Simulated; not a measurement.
Ru (P6_3/mmc, No. 194): coordinates from a relaxation at fixed volume with the program, DFT HSE06, scalar-relativistic, plane waves, PAW.

```cif
data_structure
_symmetry_space_group_name_H-M 'P6_3/mmc'
_symmetry_Int_Tables_number 194
_cell_length_a 2.6429
_cell_length_b 2.6429
_cell_length_c 4.1325
_cell_angle_alpha 90.000
_cell_angle_beta 90.000
_cell_angle_gamma 120.000
_cell_volume 25.00
loop_
_atom_site_label
_atom_site_type_symbol
_atom_site_symmetry_multiplicity
_atom_site_Wyckoff_symbol
_atom_site_fract_x
_atom_site_fract_y
_atom_site_fract_z
_atom_site_occupancy
Ru1 Ru 2 d 0.33333 0.66667 0.75000 1
```

**What will a dark-field STEM-like image along [210] show? The image is simulated as a sum over atoms of Z^1.7, blurred by a 0.72 Å probe (no channelling). The probe carries 15 % of its weight in a tail 2.5 times as wide. Shot noise, a slight drift and the speckle of an amorphous layer were added.**

The columns repeat on a rectangular net of 1.32 × 2.07 Å (plane group p2mm). All columns are alike (Ru). The shortest distance between visible columns is 1.32 Å in projection. Along the beam the structure repeats every 4.58 Å (by the cell; the image doesn't show it).

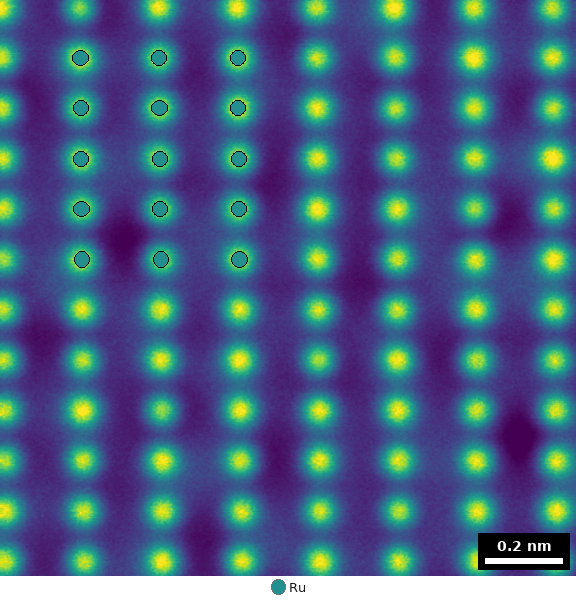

The simulated image, with the columns of the model marked in one corner.

The HSE06 fixed-volume relaxation behind this (2 atoms in its input) took 2 min of wall time on 4 threads (processor not recorded). The program was a development build.
